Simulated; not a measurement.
# C2H6Si···CH4: what the fields show

Input

```
crystal:
  periodic: [false, false, false]
  atoms:
    - {symbol: Si, position_ang: [-1.454797, -0.260149, 0.210264]}
    - {symbol: C, position_ang: [1.512928, -1.557175, -0.485412]}
    - {symbol: H, position_ang: [2.067885, -0.622459, -0.413612]}
    - {symbol: C, position_ang: [-0.597037, 0.615126, 1.661199]}
    - {symbol: C, position_ang: [-1.065578, 1.018207, -1.139317]}
    - {symbol: H, position_ang: [0.775428, -1.486480, -1.285999]}
    - {symbol: H, position_ang: [2.196990, -2.375366, -0.709544]}
    - {symbol: H, position_ang: [1.018284, -1.765024, 0.464777]}
    - {symbol: H, position_ang: [-1.256813, 1.454651, 1.930101]}
    - {symbol: H, position_ang: [0.376232, 1.048471, 1.412962]}
    - {symbol: H, position_ang: [-0.503093, -0.012505, 2.549277]}
    - {symbol: H, position_ang: [-1.291028, 0.664530, -2.147040]}
    - {symbol: H, position_ang: [-1.735086, 1.869499, -0.940726]}
    - {symbol: H, position_ang: [-0.044217, 1.408674, -1.106928]}
basis:
  gaussian: {orbitals: def2-TZVPP}
hamiltonian: {xc: pbe0, dispersion: d4}
output: {orbitals: {seedname: orbitals}}
```

Command:

```sh
dft run in.yaml --threads 4 --pin off --events-out ev --progress --plain --max-ram 9574MiB
```

The product side of a reaction path; geometry: PBE0-D4/def2-TZVP.

Theory: RKS PBE0-D4/def2-TZVPP.

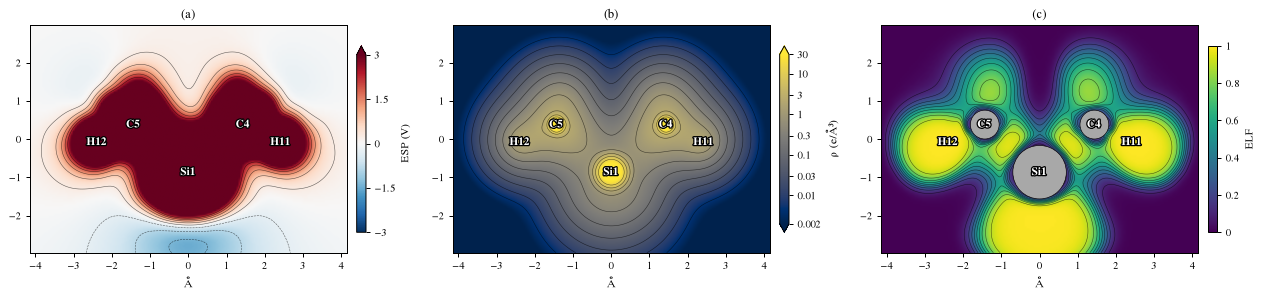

Figure 1. (a) electrostatic potential; (b) total electron density; (c) electron localisation function on the plane of atoms C4, Si1 and C5. Grey discs cover the atomic cores in the ELF map.

What does the map show?

Answer. The section cuts through Si, C and H sites. C–Si (1.90 Å): ρ is about 0.92 e/Å³ halfway; the ELF peaks at about 0.95 between the atoms (localised, covalent bonding). C–H (1.09 Å): the density is about 2 e/Å³ at the midpoint; the ELF climbs to about 1 towards the hydrogen, as it does in any bond to H; a covalent bond by its length. The ELF also peaks beside Si1, away from the bonds: lone-pair regions. Outside the dense part of the complex the potential is most negative (−1.5 V) near Si1.

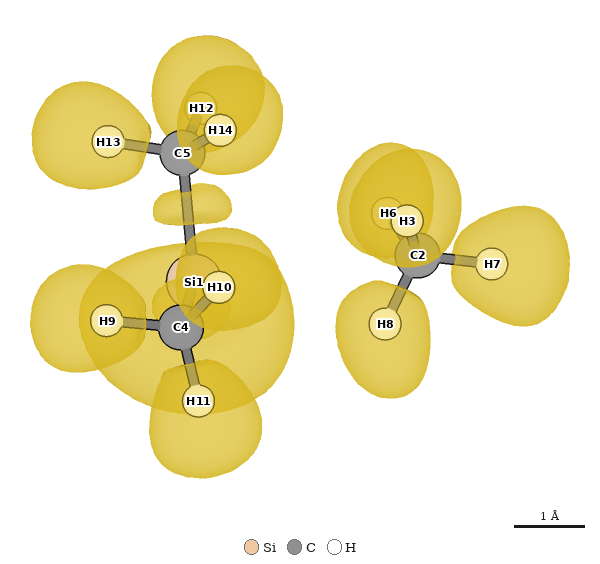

Figure 2. Isosurface of the ELF at 0.85 (yellow), seen at a tilt. Core shells and regions of very low density are left out.

Identify the bonds, lone pairs and shells in this picture.

Answer. The ELF exceeds this value in two regions between bonded C–Si atoms (shared pairs), ten regions around hydrogen nuclei and one lobe on Si, pointing away from the bonds (lone pairs). Along the contacts the grid gives the following. C2···Si1 (3.31 Å): the ELF dips to about 0 between them.

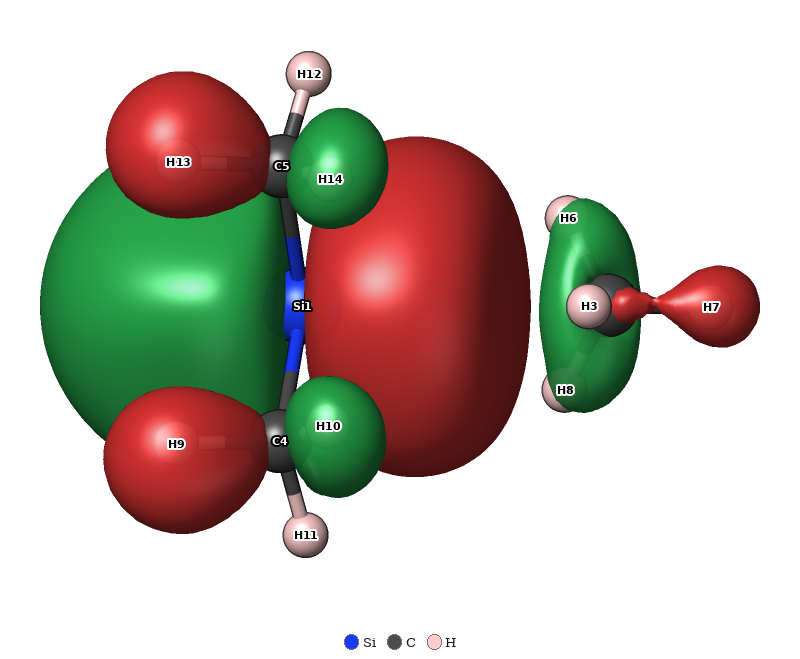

Figure 3. The LUMO at ±0.06 Å⁻³ᐟ² (green and red are the two phases), seen across its widest extent.

Describe this orbital and give its energy.

Answer. By Hirshfeld shares it lies mainly on Si1 (about 75 %). Its energy is −1.83 eV.

Timing: the PBE0-D4/def2-TZVPP run behind this (14 atoms in its input) took 3.1 s (wall time) on 4 threads of Arm Neoverse V1. The host was shared, so the time is rough. The program was a development build.
